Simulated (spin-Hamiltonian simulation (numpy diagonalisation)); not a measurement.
# Energy levels of tetrahedral Co²⁺ in a magnetic field

Levels of a spin Hamiltonian for high-spin Co²⁺ in a tetrahedral site with the field along y. Spin S = 3/2; g = 2.3284; D = 27700 MHz.

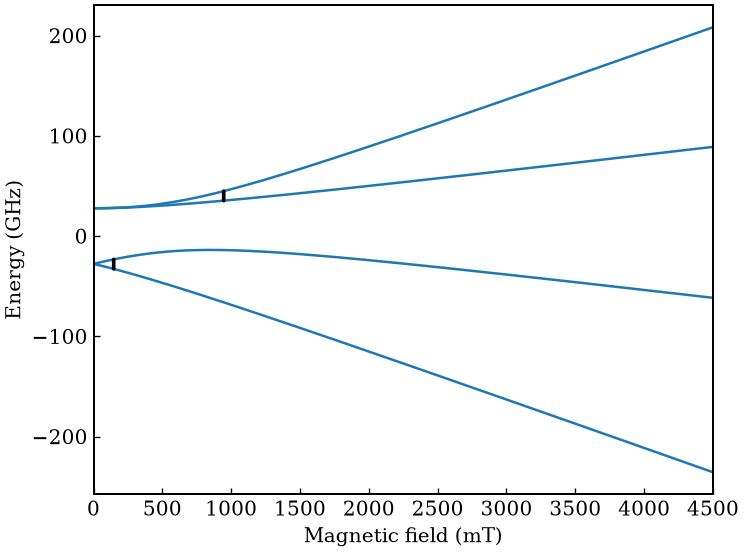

The diagram has 4 levels: 2S + 1 = 4 for the electron spin; the nucleus is left out. At zero field they fall into two groups, 55400 MHz apart. The splitting is the zero-field splitting of the electron spin. Short strokes mark the allowed transitions at 9.5 GHz: 146.6 mT and 945.7 mT. Levels 2 and 3, counted from below, come closest at 572 mT, where 46200 MHz still part them.

Values given without a source come from calculations.
